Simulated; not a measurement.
# Na3Bi (model cell, started as anti-ReO3 type): from the cell to its phonons

Wanted: phonon frequencies of Na3Bi (model cell, started as anti-ReO3 type) and what follows from them.

Main program and level: unnamed code; DFT PBEsol, scalar-relativistic, plane waves, PAW; PAW set soft_1.

The structure was built from a prototype and need not be the compound's stable phase.

## 1. The structure

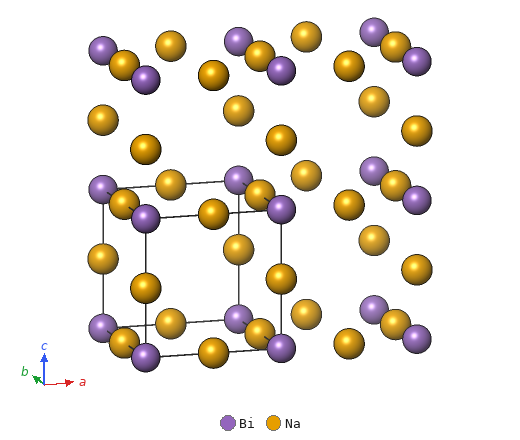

The cell as given, slightly off an axis (bismuth purple, sodium orange). 2×1×2 cells are drawn. Some periodic images of atoms are drawn too.

## 2. Relaxation

The cell and atoms are relaxed, since residual forces and stress would shift the frequencies.

Contents of input.yaml:

```yaml
crystal:
  lattice:
    - [5.976, 0.0, 0.0]
    - [0.0, 5.976, 0.0]
    - [0.0, 0.0, 5.976]
  atoms:
    - { symbol: Bi, position: [0.0, 0.0, 0.0] }
    - { symbol: Na, position: [0.5, 0.0, 0.0] }
    - { symbol: Na, position: [0.0, 0.5, 0.0] }
    - { symbol: Na, position: [0.0, 0.0, 0.5] }
kpoints:
  mp_grid: { grid: [6, 6, 6] }
hamiltonian:
  xc: pbesol
  pseudopotentials: { kind: paw, paw: { folder: soft_1 }, xc_functional: pbe }
scf:
  occupations: { method: gaussian, width: 0.02 }
output:
  forces: true
  stress: true
  eigenvalues: true
  write_density: true
  write_potential: true
  elf: true
  volumetric_format: npy
relax:
  adjacent_minimum: "off"
  f_tol: 0.005
  max_steps: 80
  cell: { stress_tol: 0.05 }
```

Launch:

```console
> dft run input.yaml --threads 4 --pin off --max-ram 10240MiB --backend cpu --events-out ev --progress --plain --runs-dir out
```

Numbers of over 12 decimals in the logs are rounded to 6 here.

Output:

```text
Engine: dft, x86_64-unknown-linux-gnu
Pseudopotentials: kind: paw
Pseudopotential: Bi, paw, valence charge 15, recommended cutoff 420 eV (normal), soft_1/Bi.paw
Pseudopotential: Na, paw, valence charge 9, recommended cutoff 420 eV (normal), soft_1/Na.paw
Functional definition: PBEsol
  exchange = pbesol_x
  correlation = pbesol_c
Crystal: 4 atoms, lattice volume = 213.418 Å³
Basis set: ecut = 420 eV, 4139 PW (Γ), exchange–correlation on 80×80×80 points (8 copies of the dense FFT grid, shifted against one another)
Bands: 26, of which v1, the nominal top of the filled ones, is band 21 counted from 1 (20 counted from 0)
Symmetry: 48 space group operations
Space group: Pm-3m (ITA 221), of the structure as read, at distance tolerance 6.0e-5 Å
k-points: 20 of 216
Non-local potential: Bi, projectors of the file, l = 0: 2, l = 1: 2, l = 2: 2, l = 3: 1
Non-local potential: Na, projectors of the file, l = 0: 3, l = 1: 2, l = 2: 1
PAW form: soft (Blöchl's): semilocal exchange-correlation on the pseudo side does not see the compensation charge
PAW frozen core: Bi, regenerated for the run's functional, and the local potential with it (the file was generated under x = pbe(κ = 0.804, μ = 0.219515), c = pbe(β = 0.066725))
PAW frozen core: Na, regenerated for the run's functional, and the local potential with it (the file was generated under x = pbe(κ = 0.804, μ = 0.219515), c = pbe(β = 0.066725))
PAW one-centre angular grid: Bi, 590 points (default); XC on 64 Gauss nodes
PAW one-centre angular grid: Na, 110 points (default); XC on 64 Gauss nodes
Initial density: superposition of atomic densities (chi_scale 0.1, normalization cell, long waves kept (reshape's long-wave potential 0.01 eV rms))
Initial wavefunctions: pseudopotential atomic-orbital guess
Functional: x = pbesol(κ = 0.804, μ = 0.123457), c = pbesol(β = 0.046)
SCF iter   1: F=—  HF=-16673.549613 eV  |F-HF|=—  |Δ(HF+E_count)|=         —  Δρ=2.87e-2  dr2=1.85e0  ethr=3.10e-3  ⟨swp⟩=8.2  Hψ=2456  notcnv=0
preconditioner: auto → Resta (q_TF=auto, 2.081 Å⁻¹)  ε∞=3.4  [insulator: Δε(μ)=0.453 eV  Ē_g=4.012 eV  σ=0.020 eV  W_gap=1.00  n_scr=26 (ndim 8)  ℏωp=6.2 eV  f_vac=0.228  D(μ)=0.00/eV (n_scr^D=0)  ε∞_Penn≈3.4]
SCF iter   2: F=—  HF=-16672.901404 eV  |F-HF|=—  |Δ(HF+E_count)|=   6.48e-1  Δρ=1.07e-2  dr2=4.83e-1  ethr=3.10e-3  ⟨swp⟩=2.8  Hψ=1145  notcnv=0  defer=20
SCF iter   3: F=—  HF=-16672.775215 eV  |F-HF|=—  |Δ(HF+E_count)|=   1.26e-1  Δρ=3.26e-3  dr2=8.07e-2  ethr=1.15e-3  ⟨swp⟩=3.1  Hψ=922  notcnv=0  defer=20
SCF iter   4: F=—  HF=-16672.762835 eV  |F-HF|=—  |Δ(HF+E_count)|=   1.24e-2  Δρ=7.88e-4  dr2=3.86e-3  ethr=1.92e-4  ⟨swp⟩=2.0  Hψ=630  notcnv=0  defer=20
SCF iter   5: F=—  HF=-16672.767112 eV  |F-HF|=—  |Δ(HF+E_count)|=   4.28e-3  Δρ=1.77e-4  dr2=1.89e-4  ethr=9.20e-6  ⟨swp⟩=2.6  Hψ=672  notcnv=0  defer=20
SCF iter   6: F=—  HF=-16672.767960 eV  |F-HF|=—  |Δ(HF+E_count)|=   8.49e-4  Δρ=6.57e-5  dr2=2.06e-5  ethr=4.49e-7  ⟨swp⟩=2.2  Hψ=671  notcnv=0  defer=20
SCF iter   7: F=—  HF=-16672.767995 eV  |F-HF|=—  |Δ(HF+E_count)|=   3.44e-5  Δρ=3.88e-5  dr2=3.48e-6  ethr=4.89e-8  ⟨swp⟩=2.2  Hψ=928  notcnv=0  defer=19
SCF iter   8: F=—  HF=-16672.768023 eV  |F-HF|=—  |Δ(HF+E_count)|=   2.82e-5  Δρ=1.03e-5  dr2=3.25e-7  ethr=8.28e-9  ⟨swp⟩=2.5  Hψ=944  notcnv=0  defer=19
SCF iter   9: F=-16672.768028 eV  HF=-16672.768027 eV  |F-HF|=1.79e-7  |Δ(HF+E_count)|=   4.69e-6  Δρ=2.65e-6  dr2=1.79e-8  ethr=2.38e-10  ⟨swp⟩=16.1  Hψ=3890  notcnv=0
SCF 1 converged in 9 iterations: F = -16672.768028 eV  dr2 = 1.79e-8
  greatest PAW one-centre occupation: 0.999 electrons in one spin orbital (limit 2), on the Na atom at site 3 (counted from 0), in its partial waves of l = 0
relax step   1: F+E_penalty+E_count = -16672.76802761 eV  Δ(F+E_penalty+E_count) = +0.000e0 eV  max|allowed force component| = 2.316e-29 eV/Å  Δτ_max = 0.0000 Å  P = +0.391 GPa  Ω = 213.418 Å³  (9 SCF iters, dr2 threshold 1.00e-7 eV, accepted)
Crystal: 4 atoms, lattice volume = 216.784 Å³
Basis set: ecut = 420 eV, 4169 PW (Γ), exchange–correlation on 80×80×80 points (8 copies of the dense FFT grid, shifted against one another)
Initial density: handed on by an earlier stage of this run
Initial wavefunctions: those handed on with the density
iter 1 solved again at ethr=6.25e-7 eV; its pass at ethr=3.10e-3 eV (dr2=2.62e-4 eV) is discarded
SCF iter   1: F=—  HF=-16672.774516 eV  |F-HF|=—  |Δ(HF+E_count)|=         —  Δρ=2.86e-4  dr2=2.76e-4  ethr=6.25e-7  ⟨swp⟩=3.0  Hψ=3208  notcnv=0
preconditioner: auto → Resta (q_TF=auto, 2.075 Å⁻¹)  ε∞=2.4  [insulator: Δε(μ)=0.353 eV  Ē_g=6.023 eV  σ=0.020 eV  W_gap=1.00  n_scr=26 (ndim 8)  ℏωp=7.1 eV  f_vac=0.409  D(μ)=0.00/eV (n_scr^D=0)  ε∞_Penn≈2.4]
SCF iter   2: F=—  HF=-16672.774418 eV  |F-HF|=—  |Δ(HF+E_count)|=   9.80e-5  Δρ=1.43e-4  dr2=1.08e-4  ethr=6.25e-7  ⟨swp⟩=2.3  Hψ=887  notcnv=0
SCF iter   3: F=—  HF=-16672.774427 eV  |F-HF|=—  |Δ(HF+E_count)|=   9.46e-6  Δρ=4.39e-5  dr2=1.38e-5  ethr=2.57e-7  ⟨swp⟩=2.0  Hψ=577  notcnv=0
SCF iter   4: F=—  HF=-16672.774437 eV  |F-HF|=—  |Δ(HF+E_count)|=   1.01e-5  Δρ=1.40e-5  dr2=1.06e-6  ethr=3.28e-8  ⟨swp⟩=3.0  Hψ=880  notcnv=0
SCF iter   5: F=-16672.774442 eV  HF=-16672.774441 eV  |F-HF|=4.20e-7  |Δ(HF+E_count)|=   4.04e-6  Δρ=6.48e-6  dr2=1.20e-7  ethr=9.08e-10  ⟨swp⟩=12.4  Hψ=4053  notcnv=0
SCF 2 converged in 5 iterations: F = -16672.774442 eV  dr2 = 1.20e-7
  Residual-converged pass: ⟨swp⟩=1.0  Hψ=600  notcnv=0  max |occ|·‖R‖ = 6.9e-9 eV (tolerance 1.0e-8 eV)  dr2=1.20e-7  dr2_onsite=2.27e-8  max |Δocc| = 1.1e-41
  greatest PAW one-centre occupation: 0.999 electrons in one spin orbital (limit 2), on the Na atom at site 2 (counted from 0), in its partial waves of l = 0
relax step   2: F+E_penalty+E_count = -16672.77444154 eV  Δ(F+E_penalty+E_count) = -6.414e-3 eV  max|allowed force component| = 6.326e-29 eV/Å  Δτ_max = 0.0000 Å  P = +0.228 GPa  Ω = 216.784 Å³  energy of the carried Pulay correction = -6.105e-5 eV  (5 SCF iters, dr2 threshold 3.81e-7 eV, accepted)
Crystal: 4 atoms, lattice volume = 221.668 Å³
Basis set: ecut = 420 eV, 4385 PW (Γ), exchange–correlation on 80×80×80 points (8 copies of the dense FFT grid, shifted against one another)
iter 1 solved again at ethr=1.20e-6 eV; its pass at ethr=3.10e-3 eV (dr2=5.05e-4 eV) is discarded
SCF iter   1: F=—  HF=-16672.778012 eV  |F-HF|=—  |Δ(HF+E_count)|=         —  Δρ=4.02e-4  dr2=5.66e-4  ethr=1.20e-6  ⟨swp⟩=2.0  Hψ=3228  notcnv=0
preconditioner: auto → Resta (q_TF=auto, 2.068 Å⁻¹)  ε∞=2.4  [insulator: Δε(μ)=0.355 eV  Ē_g=5.976 eV  σ=0.020 eV  W_gap=1.00  n_scr=26 (ndim 8)  ℏωp=7.1 eV  f_vac=0.414  D(μ)=0.00/eV (n_scr^D=0)  ε∞_Penn≈2.4]
SCF iter   2: F=—  HF=-16672.777934 eV  |F-HF|=—  |Δ(HF+E_count)|=   7.78e-5  Δρ=1.99e-4  dr2=2.20e-4  ethr=1.20e-6  ⟨swp⟩=3.0  Hψ=919  notcnv=0
SCF iter   3: F=—  HF=-16672.777963 eV  |F-HF|=—  |Δ(HF+E_count)|=   2.84e-5  Δρ=6.33e-5  dr2=3.12e-5  ethr=5.24e-7  ⟨swp⟩=2.0  Hψ=576  notcnv=0
SCF iter   4: F=—  HF=-16672.777959 eV  |F-HF|=—  |Δ(HF+E_count)|=   3.46e-6  Δρ=1.98e-5  dr2=2.29e-6  ethr=7.43e-8  ⟨swp⟩=3.0  Hψ=880  notcnv=0
SCF iter   5: F=—  HF=-16672.777969 eV  |F-HF|=—  |Δ(HF+E_count)|=   9.53e-6  Δρ=9.94e-6  dr2=2.88e-7  ethr=5.45e-9  ⟨swp⟩=3.0  Hψ=905  notcnv=0
SCF iter   6: F=-16672.777970 eV  HF=-16672.777970 eV  |F-HF|=3.03e-7  |Δ(HF+E_count)|=   1.17e-6  Δρ=2.58e-6  dr2=2.64e-8  ethr=3.08e-10  ⟨swp⟩=11.6  Hψ=3749  notcnv=0
SCF 3 converged in 6 iterations: F = -16672.777970 eV  dr2 = 2.64e-8
relax step   3: F+E_penalty+E_count = -16672.77797010 eV  Δ(F+E_penalty+E_count) = -3.529e-3 eV  max|allowed force component| = 1.021e-29 eV/Å  Δτ_max = 0.0000 Å  P = +0.013 GPa  Ω = 221.668 Å³  energy of the carried Pulay correction = -1.480e-4 eV  (6 SCF iters, dr2 threshold 1.30e-7 eV, accepted)
Basis set: ecut = 420 eV, 4385 PW (Γ), exchange–correlation on 90×90×90 points (8 copies of the dense FFT grid, shifted against one another)
Initial wavefunctions: pseudopotential atomic-orbital guess (no wavefunctions were taken with the density)
iter 1 solved again at ethr=8.07e-7 eV; its pass at ethr=3.10e-3 eV (dr2=3.39e-4 eV) is discarded
SCF iter   1: F=—  HF=-16672.771242 eV  |F-HF|=—  |Δ(HF+E_count)|=         —  Δρ=1.69e-4  dr2=7.42e-5  ethr=8.07e-7  ⟨swp⟩=3.0  Hψ=3596  notcnv=0
preconditioner: auto → Resta (q_TF=auto, 2.068 Å⁻¹)  ε∞=2.4  [insulator: Δε(μ)=0.367 eV  Ē_g=5.984 eV  σ=0.020 eV  W_gap=1.00  n_scr=26 (ndim 8)  ℏωp=7.1 eV  f_vac=0.409  D(μ)=0.00/eV (n_scr^D=0)  ε∞_Penn≈2.4]
SCF iter   2: F=—  HF=-16672.775827 eV  |F-HF|=—  |Δ(HF+E_count)|=   4.59e-3  Δρ=8.36e-5  dr2=7.18e-6  ethr=1.77e-7  ⟨swp⟩=2.1  Hψ=682  notcnv=0
SCF iter   3: F=—  HF=-16672.777094 eV  |F-HF|=—  |Δ(HF+E_count)|=   1.27e-3  Δρ=5.50e-5  dr2=5.45e-6  ethr=1.71e-8  ⟨swp⟩=2.2  Hψ=645  notcnv=0
SCF iter   4: F=—  HF=-16672.777991 eV  |F-HF|=—  |Δ(HF+E_count)|=   8.97e-4  Δρ=2.36e-5  dr2=3.46e-6  ethr=1.30e-8  ⟨swp⟩=2.6  Hψ=667  notcnv=0
SCF iter   5: F=—  HF=-16672.778094 eV  |F-HF|=—  |Δ(HF+E_count)|=   1.02e-4  Δρ=1.27e-5  dr2=1.97e-6  ethr=8.25e-9  ⟨swp⟩=2.1  Hψ=601  notcnv=0
SCF iter   6: F=—  HF=-16672.778108 eV  |F-HF|=—  |Δ(HF+E_count)|=   1.41e-5  Δρ=5.53e-6  dr2=3.78e-7  ethr=4.69e-9  ⟨swp⟩=2.1  Hψ=582  notcnv=0
SCF iter   7: F=—  HF=-16672.778108 eV  |F-HF|=—  |Δ(HF+E_count)|=   2.61e-8  Δρ=3.10e-6  dr2=1.35e-7  ethr=9.00e-10  ⟨swp⟩=2.0  Hψ=580  notcnv=0
SCF iter   8: F=—  HF=-16672.778108 eV  |F-HF|=—  |Δ(HF+E_count)|=   5.06e-8  Δρ=1.13e-6  dr2=1.45e-8  ethr=3.22e-10  ⟨swp⟩=2.0  Hψ=580  notcnv=0
SCF iter   9: F=—  HF=-16672.778108 eV  |F-HF|=—  |Δ(HF+E_count)|=   3.22e-8  Δρ=4.76e-7  dr2=1.03e-9  ethr=3.44e-11  ⟨swp⟩=2.0  Hψ=618  notcnv=0
SCF iter  10: F=-16672.778108 eV  HF=-16672.778108 eV  |F-HF|=3.27e-11  |Δ(HF+E_count)|=   2.47e-9  Δρ=4.90e-8  dr2=1.17e-11  ethr=1.00e-12  ⟨swp⟩=5.0  Hψ=2623  notcnv=0
SCF 4 converged in 10 iterations: F = -16672.778108 eV  dr2 = 1.17e-11
relax step   4: F+E_penalty+E_count = -16672.77810797 eV  Δ(F+E_penalty+E_count) = -1.379e-4 eV  max|allowed force component| = 7.482e-30 eV/Å  Δτ_max = 0.0000 Å  P = +0.013 GPa  Ω = 221.668 Å³  stress off target by 1.27e-2 GPa  SCF on the basis re-selected at this cell (its energy is not comparable with the rows above)  (10 SCF iters)
basis re-selected at this cell: Δ(F+E_penalty+E_count) = -1.379e-4 eV, ΔP = -0.000 GPa vs the last step (what re-selecting the basis moved, of the pressure what is left beyond the Pulay correction that the steps carried, after the strain that the cell walked since its last selection, with what the two solves' SCF thresholds leave and, on support functions, any second-order correction that the steps lacked; it is no measure of the basis error at this ecutwfc). The dense FFT grid was sized anew with the basis: this SCF ran on 45×45×45 points, the steps before it on 40×40×40, so part of this shift can come from that change (see relax.cell in the input reference). [rest of the remark cut]
WARN: The input density's exchange-correlation potential varies sharply where the density is thin. Do not read a vacuum level from v_tot or v_xc, or from such a field of the output density. On a cell that repeats whose density bears no net charge and no dipole along the vacuum's axis use v_es (v_loc + v_h of the components); under efield.dipole_correction with no amplitude use v_es + v_field, which holds any external [...]
SCF converged after 10 iterations
Free energy (F): -16672.778108 eV
Harris-Foulkes:  -16672.778108 eV  (|F-HF|=3.27e-11)
Internal energy: -16672.778108 eV  (E = F + TS)
E sigma→0 (E₀):  -16672.778108 eV
Fermi energy:    0.668645 eV
--- Per-component energies (eV) ---
  E_band       = -948.417800
  E_kinetic    = 596.156801
  E_local      = -7844.579837  (includes V_loc(G=0)·N_el)
  E_nonlocal   = 1245.817978
  E_hartree    = 2958.278886
  E_xc         = -256.959195
  E_vxc        = -269.032220  (∫ρ·V_xc dr)
  E_paw        = -11362.818042  (= ΣΔE_a)
  E_vpaw       = -593.338680  (= ΣTr[D̂ρ^β])
  E_aug_tail   = 0.000237  (compensation charges beyond the density's cutoff)
  E_ewald      = -2008.928812
  E_core_change = 0.253876  (= ΣΔE_core)
  E_smearing   = -0.000000  (= −TS)
  E_closure    = 0.000000  (closes the sum)
  Σ components = -16672.778108   (vs F -16672.778108, Δ=0.00e0)
--- Forces (eV/Å), atoms counted from 1 ---
  atom   1  Bi    -0.00000000    -0.00000000    -0.00000000
  atom   2  Na    -0.00000000    -0.00000000     0.00000000
  atom   3  Na    -0.00000000    -0.00000000     0.00000000
  atom   4  Na     0.00000000    -0.00000000     0.00000000
  max |Σ_I F_I| component: 1.28e-29 eV/Å
--- Stress (GPa, compression-positive) ---
        0.012678       0.000000       0.000000
        0.000000       0.012678      -0.000000
        0.000000      -0.000000       0.012678
  P = ⅓ Tr σ = 0.0127 GPa (0.127 kbar)
--- Band table (eV; the first three rows and the last of 20) ---
  k-point 0: bands = [... 17 lower, -8.6017, 0.2999, 0.2999, 0.2999, 0.8410, 3.5715, 3.5715, 5.7544, ... 1 higher]
  k-point 1: bands = [... 17 lower, -8.5911, -0.1015, 0.3247, 0.3247, 1.2190, 3.6824, 3.7404, 5.2888, ... 1 higher]
  k-point 2: bands = [... 17 lower, -8.5698, -0.5362, 0.3770, 0.3770, 1.6736, 3.6219, 4.0065, 4.7288, ... 1 higher]
  k-point 19: bands = [... 17 lower, -8.4762, -0.2925, -0.2925, -0.2925, 2.7596, 2.7596, 2.7596, 3.9988, ... 1 higher]
--- Relaxed structure (3 steps of the walk, 3 accepted, 1 SCFs on fresh bases) ---
  F+E_penalty+E_count = -16672.77810797 eV   max|allowed force component| = 7.482e-30 eV/Å   (the final SCF, on the basis selected at the relaxed cell)
  cell:  # Å, volume = 221.6680 Å³
    - [6.052029, 0, 0]
    - [0, 6.052029, 0.0]
    - [0, 0.0, 6.052029]
  atoms:
    - { symbol: Bi, position: [0, 0, 0] }
    - { symbol: Na, position: [0.5, 0, 0.0] }
    - { symbol: Na, position: [0, 0.5, 0] }
    - { symbol: Na, position: [0, 0, 0.5] }
```

Elapsed: 8 s, on 4 threads of Intel Xeon Platinum 8488C (Sapphire Rapids), shared host; peak memory 0.64 GiB; 28 s of CPU time.

Step by step:

```tsv
step	energy less that of the first step (eV)	largest force component (eV/Å)	pressure (GPa)	volume (Å³)
1	0.0000	0.0000	0.39	213.42
2	-0.0064	0.0000	0.23	216.78
3	-0.0099	0.0000	0.01	221.67
4*	-0.0101	0.0000	0.01	221.67
```

Relaxation steps marked * repeat the geometry before them on a plane-wave basis chosen anew for their cell, so energy and pressure can jump there.

The run keeps the 48 symmetry operations that it works with, so distortions that break them were not tested.

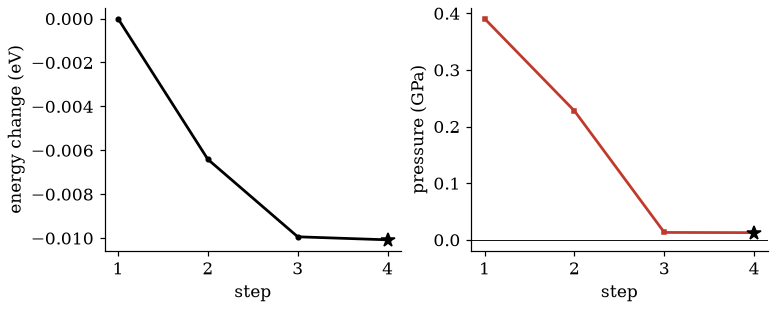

Energy and pressure along the relaxation. Stars mark steps on a basis chosen anew.

```tsv
conventional cell, symmetrised	before	after	change
a (Å)	5.976	6.052	+1.3 %
b (Å)	5.976	6.052	+1.3 %
c (Å)	5.976	6.052	+1.3 %
volume (Å³/atom)	53.35	55.42	+3.9 %
```

Final coordinates:

```xyz
4
Lattice="6.0520 0.0000 0.0000 0.0000 6.0520 0.0000 0.0000 0.0000 6.0520" Properties=species:S:1:pos:R:3 pbc="T T T"
Bi    0.0000    0.0000    0.0000
Na    3.0260    0.0000    0.0000
Na    0.0000    3.0260    0.0000
Na    0.0000    0.0000    3.0260
```

This step gave:

* pressure: 0.01268 GPa
* gap on the k-mesh: 0.3460 eV
* volume per atom: 55.42 Å³
* direct gap on mesh: 0.5412 eV

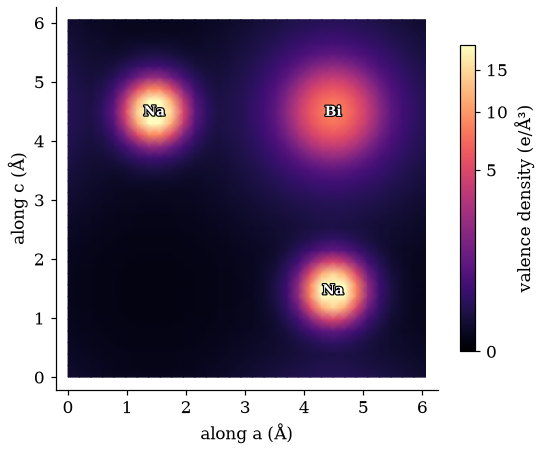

Valence density in the ac plane at fractional y = 0.000, with atoms of Bi and Na within 0.2 Å of it. It is the smooth field of the valence electrons, not physical close to the nuclei. The map starts off the cell's origin, so that atoms lie inside it. The colour scale is stretched toward low values.

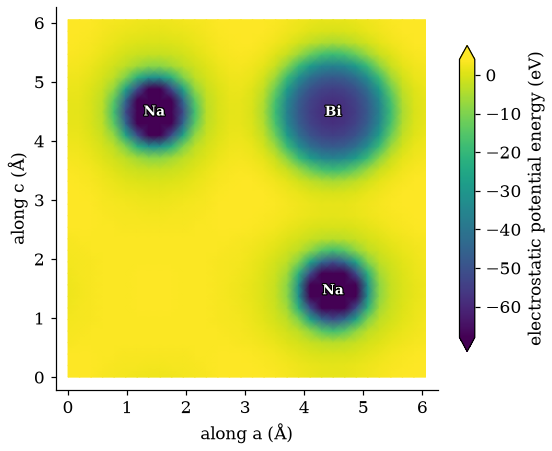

Electrostatic potential energy in the ac plane at fractional y = 0.000, with atoms of Bi and Na within 0.2 Å of it. With pseudopotentials it is smooth inside the atoms' cores, unlike the true potential. The map starts off the cell's origin, so that atoms lie inside it.

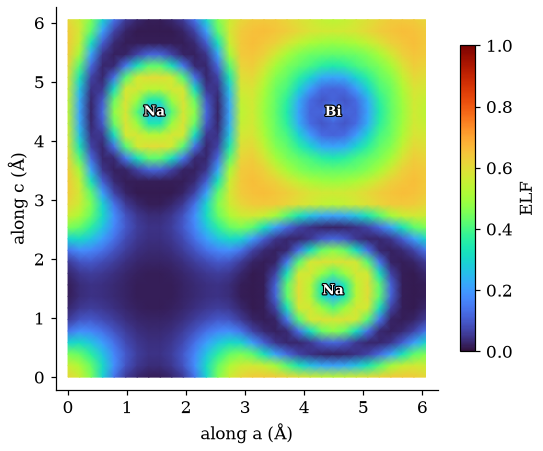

ELF in the ac plane at fractional y = 0.000, with atoms of Bi and Na within 0.2 Å of it. It is the smooth field of the valence electrons, not physical close to the nuclei. The map starts off the cell's origin, so that atoms lie inside it.

In this step the volume went from 53.35 to 55.42 Å³/atom.

## 3. Tight relaxation, k-mesh 6×6×6

Phonons need a cell at rest on their own settings, so the relaxation is repeated with tight tolerances on forces and stress, using the mesh and the filling of the phonon run that follows.

input.yaml, the sections that differ from step 2:

```yaml
crystal:
  lattice:
    - [6.0520286856, 0.0, 0.0]
    - [0.0, 6.0520286856, 0.0]
    - [0.0, 0.0, 6.0520286856]
  atoms:
    - { symbol: Bi, position: [0.0, 0.0, 0.0] }
    - { symbol: Na, position: [0.5, 0.0, 0.0] }
    - { symbol: Na, position: [0.0, 0.5, 0.0] }
    - { symbol: Na, position: [0.0, 0.0, 0.5] }
scf:
  occupations: { method: fixed }
output:
  forces: true
  stress: true
  eigenvalues: true
relax:
  adjacent_minimum: "off"
  f_tol: 0.001
  max_steps: 60
  cell: { stress_tol: 0.01 }
# kpoints, hamiltonian: as in step 2
```

Output:

```text
[...]
Crystal: 4 atoms, lattice volume = 221.668 Å³
Basis set: ecut = 420 eV, 4385 PW (Γ), exchange–correlation on 90×90×90 points (8 copies of the dense FFT grid, shifted against one another)
Bands: 26, of which v1, the nominal top of the filled ones, is band 21 counted from 1 (20 counted from 0)
Symmetry: 48 space group operations
[...]
k-points: 20 of 216
[...]
--- Relaxed structure (2 steps of the walk, 2 accepted, 1 SCFs on fresh bases) ---
[...]
cell:  # Å, volume = 221.7820 Å³
    - [6.053067, 0, 0]
    - [0, 6.053067, 0.0]
    - [0, 0.0, 6.053067]
  atoms:
    - { symbol: Bi, position: [0, 0, 0] }
    - { symbol: Na, position: [0.500000, 0, 0] }
    - { symbol: Na, position: [0, 0.500000, 0] }
    - { symbol: Na, position: [0, 0, 0.500000] }
[key lines of the parts left out:]
SCF converged after 6 iterations
Free energy (F): -16672.778116 eV
Fermi energy:    0.493126 eV
P = ⅓ Tr σ = 0.0079 GPa (0.079 kbar)
```

It took 5.6 s on 4 threads; peak memory 0.64 GiB; 20 s of CPU time.

Little changed from the start: no atom moved by 0.005 Å and no cell edge by 0.1 %.

This step gave:

```yaml
pressure: 0.007930 GPa
volume_per_atom: 55.45 Å³
direct_gap_on_mesh: 0.5410 eV
```

The forces vanish by symmetry and the pressure is 0.008 GPa, within the tolerances set. The cell now holds 55.45 Å³/atom.

(Continued in part 2 of 2.)

[Logs are printed without paths, hosts, clocks, repeated set-up lines and the standing remarks that a program may print on its own settings, such as how far it seeks lower states.]

[Hosts, paths, dates, database ids (printed as entryN), source tags and the programs' standing remarks are cut or masked in the printed files.]
